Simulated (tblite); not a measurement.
C$_{4}$H$_{6}$BrO (charge +1): frequency calculation

- system: C$_{4}$H$_{6}$BrO, charge +1
- method: GFN2-xTB harmonic vibrations, gas phase (tblite 0.8.0)

It belongs to a series of runs on one base structure; here: H on C replaced by Br.

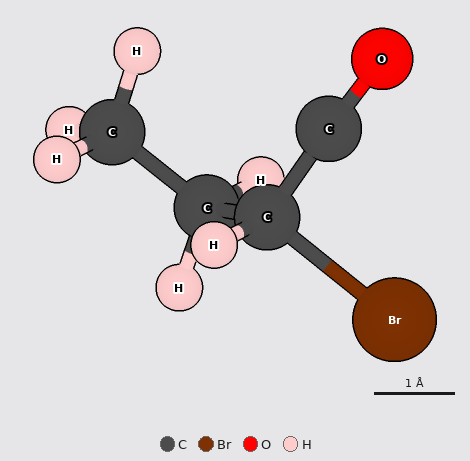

Figure 1. The structure (ball-and-stick view, seen at a tilt). Bond lengths as drawn: Br–C 2.05 Å, C–C 1.39 to 1.54 Å, C–H 1.09 to 1.10 Å and C–O 1.12 Å.

## Input file
```
{"job": {"kind": "ir", "xc": "GFN2-xTB", "basis": "xTB"}, "charge": 1, "multiplicity": 1}
C     -1.499594    -0.237576     0.034164
C     -0.125810    -0.549147    -0.539956
C      0.977385    -0.000692     0.391307
Br     2.879615    -0.396319    -0.251560
C      1.142842     1.380127     0.351311
O      1.297733     2.482942     0.234465
H     -1.625922    -0.665822     1.024847
H     -2.252804    -0.676374    -0.616161
H     -1.686239     0.832184     0.084666
H     -0.016672    -0.130773    -1.540864
H      0.023170    -1.628270    -0.602728
H      0.887493    -0.410965     1.404481
```

The first line tells a small driver script what to run in tblite; the rest is the geometry in Å.

Machine: 1 CPU thread, shared host.

Launched with:
```bash
OMP_NUM_THREADS=1 python <driver script> task.json out
```

## The program's output
```
mode    cm-1     km/mol
  1      67.6      1.80
  2     114.8      1.15
  3     139.7      9.23
  4     180.5      4.59
  5     237.1      1.75
  6     259.2      9.06
  7     441.2      3.58
  8     552.9     24.95
  9     574.6     33.26
 10     803.1      7.97
 11     863.1      2.26
 12     976.2      2.15
 13     998.0     21.35
 14    1031.8      5.99
 15    1047.4     29.01
 16    1102.8     15.96
 17    1172.1     10.98
 18    1225.0     18.76
 19    1277.4      1.86
 20    1411.8     23.46
 21    1452.2      6.65
 22    1468.2     24.86
 23    1471.8      8.69
 24    2293.8    747.31
 25    2881.1     48.87
 26    3004.2      6.31
 27    3015.8      5.58
 28    3053.2      5.42
 29    3057.3      8.63
 30    3062.3      5.00
```

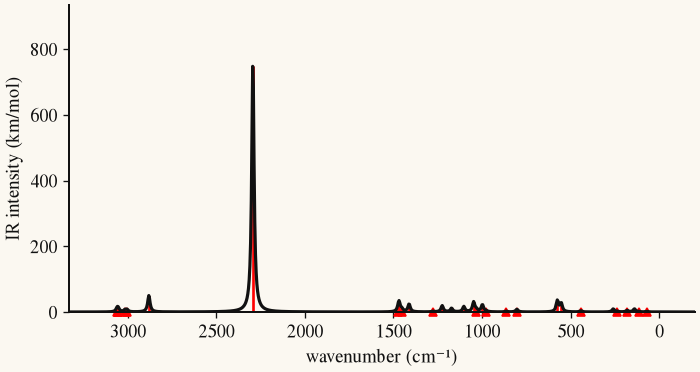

Figure 2. Harmonic infrared spectrum, unscaled: sticks (degenerate modes added up, dark ones marked on the axis) with a Lorentzian envelope of 16 cm⁻¹ full width, scaled to the tallest stick. 30 modes from 68 to 3062 cm⁻¹, none imaginary. The strongest line is at 2294 cm⁻¹ (747 km/mol).

## Summary

| quantity | value |
| --- | --- |
| outcome | converged |
| total energy | −523.9528 eV |
| zero-point energy | 56.0910 kcal/mol |
| peak memory | 0.18 GiB |

Timing: the GFN2-xTB harmonic vibrations run behind this (12 atoms in its input) needed 0.49 s on one thread of Arm Neoverse N1. The machine was shared with other jobs, which can slow a run.
